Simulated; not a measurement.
**S$_{2}$O: geometry relaxation**

- system: S$_{2}$O (Disulfur monoxide), SMILES O=S=S
- method: B3LYP/6-31G*, RKS

The atoms were displaced at random from an optimised geometry. Figures and captions count atoms from 1; the log counts them from 0 in places.

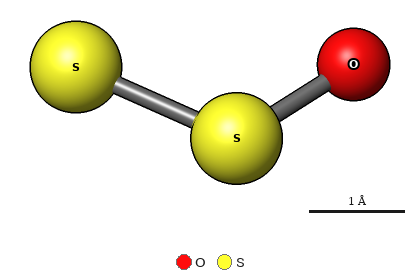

Figure 1. The input geometry (ball-and-stick view, seen at a tilt).

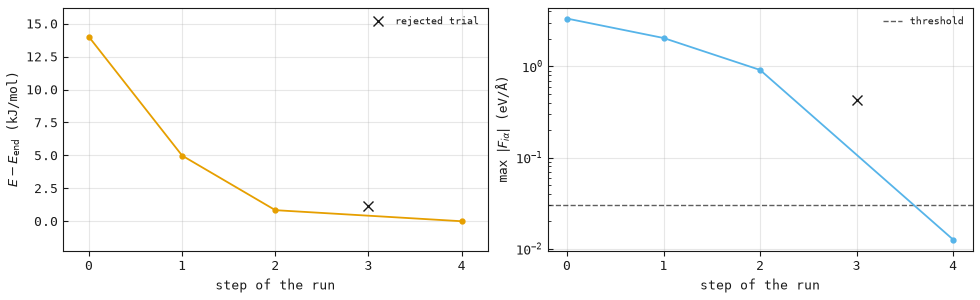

Figure 2. Progress of the relaxation, step by step (the first geometry is step 0 here and step 1 in the log).

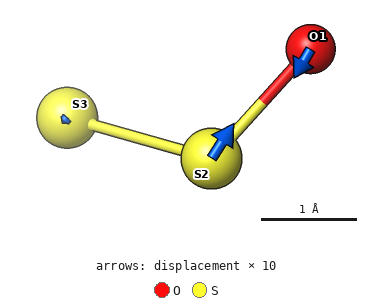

Figure 3. The starting structure with the displacements as blue arrows, magnified 10 times (ball-and-stick view, seen at a tilt). The two geometries are laid on each other by the best rigid fit. The energy falls by 14.0 kJ/mol in 4 geometry steps. The largest force component goes from 3.3 to 0.013 eV/Å. The line search rejected the trial step at point 3 (counted from 0) and went back. S2 moves most after the best rigid fit: 0.045 Å. By element the largest moves are S 0.045 Å, O 0.037 Å. Among the contacts that change: O1–S2 1.566 → 1.487 Å, S2–S3 1.908 → 1.924 Å. Among the angles that change: O1–S2–S3 115.6° → 117.8°. (Atoms are counted from 1 in the order of the input.)

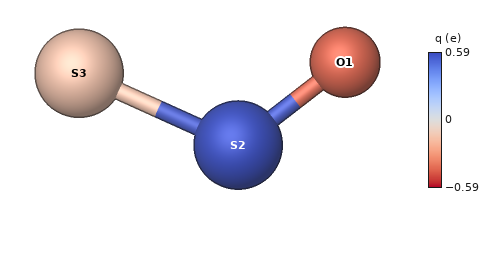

Figure 4. Mulliken charges, as the colour of each atom (ball-and-stick view, seen on its broad side; atoms are numbered from 1 in the order of the input). By element: O −0.42 and S −0.14 to +0.56 e.

The input that produced these results follows, with the program's output.

**The input**
```yaml
crystal:
  periodic: [false, false, false]
  atoms:
    - {symbol: O, position_ang: [0.422237, 1.212363, 0.571878]}
    - {symbol: S, position_ang: [0.501111, -0.315599, 0.236579]}
    - {symbol: S, position_ang: [-0.993758, -1.029065, -0.710831]}
basis:
  gaussian:
    orbitals: "6-31G*"
magnetization:
  spin_polarized: false
hamiltonian:
  xc: {name: B3LYP}
relax:
  f_tol: 0.03
```

Launch command:
```bash
dft run job.yaml --threads 1 --pin off --max-ram 3480MiB --events-out events.jsonl --progress --plain --runs-dir runs
```

**Log**
```
The last accepted step is kept in runs//last_step.txt (removed where the run ends without a failure and the disk answers)
Functional definition: B3LYP
  name "B3LYP"
  parameter a0 = 0.2
  parameter ax = 0.72
  parameter ac = 0.81
  exchange = (1 - a0 - ax)*slater_x + ax*b88_x + a0*exact_x
  correlation = (1 - ac)*vwn_rpa_c + ac*lyp_c
486 factors; integrals over basis functions are off by at most 4.1e-4 eV
mean field evaluation 1: about -23710.1794 eV, gradient 5.5e1 eV
mean field evaluation 2: about -23627.2471 eV, gradient 1.8e2 eV
mean field evaluation 4: about -23714.3675 eV, gradient 2.4e1 eV
mean field evaluation 8: about -23716.0696 eV, gradient 1.2e-1 eV
mean field evaluation 16: about -23716.0883 eV, gradient 2.6e-5 eV
mean field -23716.08827628 eV, -871.5501688112 hartree, gradient 2.6e-5 eV, S^2 0.000000; 0 other end points of the search recorded, 0 dependent functions left out
the calculation of the forces begins
reference -23716.08845244 eV, -871.5501752850 hartree; 20, 20 occupied and 33, 33 virtual orbitals, 486 factors
relax step   1: F+E_penalty+E_count = -23716.08827628 eV  Δ(F+E_penalty+E_count) = +0.000e0 eV  max|allowed force component| = 3.344e0 eV/Å  Δτ_max = 0.0000 Å  (29 SCF iters, accepted)
these checks for a lower state are left out or cut short: starts, cluster_reference, orbital_swaps, neighbouring_geometries, increment
486 factors; integrals over basis functions are off by at most 4.9e-4 eV
mean field -23716.18166958 eV, -871.5536009516 hartree, gradient 1.6e-5 eV, S^2 0.000000; 0 other end points of the search recorded, 0 dependent functions left out
the calculation of the forces begins
reference -23716.18184581 eV, -871.5536074282 hartree; 20, 20 occupied and 33, 33 virtual orbitals, 486 factors
relax step   2: F+E_penalty+E_count = -23716.18166958 eV  Δ(F+E_penalty+E_count) = -9.339e-2 eV  max|allowed force component| = 2.047e0 eV/Å  Δτ_max = 0.0265 Å  (32 SCF iters, accepted)
these checks for a lower state are left out or cut short: starts, cluster_reference, orbital_swaps, neighbouring_geometries, increment
486 factors; integrals over basis functions are off by at most 6.7e-4 eV
mean field evaluation 32: about -23716.2246 eV, gradient 9.2e-6 eV
mean field -23716.22458116 eV, -871.5551779231 hartree, gradient 9.2e-6 eV, S^2 0.000000; 0 other end points of the search recorded, 0 dependent functions left out
the calculation of the forces begins
reference -23716.22475757 eV, -871.5551844062 hartree; 20, 20 occupied and 33, 33 virtual orbitals, 486 factors
relax step   3: F+E_penalty+E_count = -23716.22458116 eV  Δ(F+E_penalty+E_count) = -4.291e-2 eV  max|allowed force component| = 9.142e-1 eV/Å  Δτ_max = 0.0424 Å  (33 SCF iters, accepted)
these checks for a lower state are left out or cut short: starts, cluster_reference, orbital_swaps, neighbouring_geometries, increment
486 factors; integrals over basis functions are off by at most 6.3e-4 eV
mean field -23716.22156353 eV, -871.5550670274 hartree, gradient 1.3e-5 eV, S^2 0.000000; 0 other end points of the search recorded, 0 dependent functions left out
the calculation of the forces begins
reference -23716.22173964 eV, -871.5550734992 hartree; 20, 20 occupied and 33, 33 virtual orbitals, 486 factors
relax step   4: F+E_penalty+E_count = -23716.22156353 eV  Δ(F+E_penalty+E_count) = +3.018e-3 eV  max|allowed force component| = 4.304e-1 eV/Å  Δτ_max = 0.0404 Å  (32 SCF iters, rejected (line search))
these checks for a lower state are left out or cut short: starts, cluster_reference, orbital_swaps, neighbouring_geometries, increment
486 factors; integrals over basis functions are off by at most 6.2e-4 eV
mean field -23716.23329288 eV, -871.5554980729 hartree, gradient 8.2e-6 eV, S^2 0.000000; 0 other end points of the search recorded, 0 dependent functions left out
the calculation of the forces begins
reference -23716.23346906 eV, -871.5555045474 hartree; 20, 20 occupied and 33, 33 virtual orbitals, 486 factors
relax step   5: F+E_penalty+E_count = -23716.23329288 eV  Δ(F+E_penalty+E_count) = -8.712e-3 eV  max|allowed force component| = 1.262e-2 eV/Å  Δτ_max = 0.0161 Å  (33 SCF iters, accepted)
486 factors; integrals over basis functions are off by at most 6.2e-4 eV
mean field evaluation 64: about -23716.2333 eV, gradient 2.6e-4 eV
mean field -23716.23329288 eV, -871.5554980729 hartree, gradient 8.2e-6 eV, S^2 0.000000; 1 other end points of the search recorded, 0 dependent functions left out
the calculation of the forces begins
reference -23716.23346906 eV, -871.5555045474 hartree; 20, 20 occupied and 33, 33 virtual orbitals, 486 factors
Total energy: -23716.23346906 eV, -871.5555045474 hartree
Atom 0 at     0.432378     1.177450     0.568522 Å, force     0.001037    -0.011155    -0.002210 eV/Å
Atom 1 at     0.490686    -0.272161     0.241886 Å, force     0.000686     0.012619     0.003460 eV/Å
Atom 2 at    -0.993475    -1.037590    -0.712783 Å, force    -0.001724    -0.001464    -0.001250 eV/Å
Dipole moment:     0.162041    -0.272817     0.016526 e Å
```

**Trajectory as extended XYZ (Å, eV, eV/Å), 5 frames, from step=1 to step=5**
```
3
Properties=species:S:1:pos:R:3:forces:R:3 step=1 energy=-23716.08828
O     0.4222    1.2124    0.5719    0.3048  -3.0978  -0.6050
S     0.5011   -0.3156    0.2366   -0.0992   3.3441   0.7717
S    -0.9938   -1.0291   -0.7108   -0.2056  -0.2463  -0.1668
3
Properties=species:S:1:pos:R:3:forces:R:3 step=2 energy=-23716.18167
O     0.4363    1.2030    0.5768    0.0564  -2.0473  -0.4747
S     0.4902   -0.2914    0.2369   -0.0233   2.0466   0.4916
S    -0.9969   -1.0438   -0.7161   -0.0331   0.0008  -0.0169
3
Properties=species:S:1:pos:R:3:forces:R:3 step=3 energy=-23716.22458
O     0.4247    1.1652    0.5615    0.0429   0.9142   0.2472
S     0.4961   -0.2689    0.2455   -0.0478  -0.8314  -0.2293
S    -0.9911   -1.0286   -0.7094    0.0048  -0.0828  -0.0179
3
Properties=species:S:1:pos:R:3:forces:R:3 step=4 energy=-23716.22156 accepted=F
O     0.4538    1.1849    0.5814   -0.2648   0.1815  -0.0921
S     0.4721   -0.2571    0.2360    0.2810  -0.4304   0.0391
S    -0.9963   -1.0600   -0.7198   -0.0161   0.2490   0.0529
3
Properties=species:S:1:pos:R:3:forces:R:3 step=5 energy=-23716.23329
O     0.4324    1.1775    0.5685    0.0010  -0.0112  -0.0022
S     0.4907   -0.2722    0.2419    0.0007   0.0126   0.0035
S    -0.9935   -1.0376   -0.7128   -0.0017  -0.0015  -0.0013
```

**Results in brief**

| quantity | value |
| --- | --- |
| outcome | converged |
| total energy | −871.555505 hartree |
| basis functions | 53 |
| largest force | 0.013 eV/Å |
| SCF solution under orbital rotations | stable |
| dipole moment | 1.53 D |
| hardware | 1 thread of Arm Neoverse V1, 24 GiB of memory available, shared host |
| wall time | 7.8 s |
| peak memory | 0.095 GiB |
